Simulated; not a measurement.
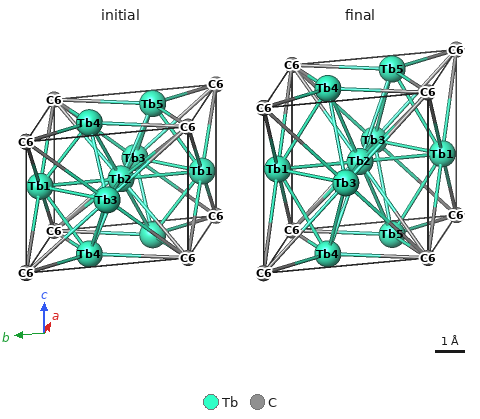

The structure of solid Tb5C (a generated structure, set up in P6/mmm) (coarse preliminary run) before (left) and after (right) a relaxation, at one scale.

Style: ball-and-stick. Shown: the cell of the calculation, from a free direction.

Computed with an electronic-structure code, DFT PBE, scalar-relativistic, plane waves, PAW; 4f electrons in the core of a trivalent norm-conserving potential.

Input file:
```yaml
crystal:
  lattice:
    - [6.03128362, 0.0, 0.0]
    - [-3.01564181, 5.22324483, 0.0]
    - [0.0, 0.0, 4.71862412]
  atoms:
    - { symbol: Tb, position: [0.5, 0.0, 0.5] }
    - { symbol: Tb, position: [0.5, 0.5, 0.5] }
    - { symbol: Tb, position: [0.0, 0.5, 0.5] }
    - { symbol: Tb, position: [0.33333333, 0.66666667, 0.0] }
    - { symbol: Tb, position: [0.66666667, 0.33333333, 0.0] }
    - { symbol: C, position: [0.0, 0.0, 0.0] }
basis:
  ecutwfc: 690
kpoints:
  mp_grid: { grid: [3, 3, 4] }
hamiltonian:
  xc: pbe
  pseudopotentials:
    kind: paw
    paw: { Tb: "pseudopotentials/pbe/nc/lanthanide_3plus/Tb.nc.paw" }
scf:
  occupations: { method: gaussian, width: 0.1 }
  lower_state_search: "off"
output:
  forces: true
  stress: true
  eigenvalues: true
relax:
  adjacent_minimum: "off"
  f_tol: 0.04
  max_steps: 70
  cell: { stress_tol: 0.4 }
```

Launched with:
```bash
dft run input.yaml --threads 1 --pin off --max-ram 2560MiB --backend cpu --events-out ev --progress --plain --runs-dir out
```

> What changed between the two?

The energy falls by 2.370 eV per cell of the calculation in 7 accepted moves (9 points after the start). All forces vanish by symmetry, so only the cell relaxes. Pressure: 11.80 GPa at the start and 0.06 GPa at the end. At 2 points the geometry stayed and the basis and grid were re-selected for the new cell (energy shift of 0.142 eV per cell of the calculation at most each time). No atom moves by more than 0.005 Å relative to the cell. The drawn cell changes as follows: a = b 6.031 → 6.125 Å (+1.6 %), c 4.719 → 5.948 Å (+26.0 %); the volume changes by +30.0 %. Some distances before and after: Tb1–Tb4 2.932 → 3.460 Å, Tb1–C6 3.829 → 4.269 Å, Tb4–C6 3.482 → 3.536 Å, Tb4–Tb5 3.482 → 3.536 Å. Bond angles that change, for instance: Tb1–Tb4–Tb1 107.1° → 118.5°, Tb1–Tb4–Tb2 145.5° → 150.4°. The space group stays P6/mmm (No. 191). Cost: 2.8 min on 1 thread of Intel(R) Xeon(R) Processor @ 2.50GHz (Skylake/Cascade Lake) (shared host), peak memory 0.54 GiB.
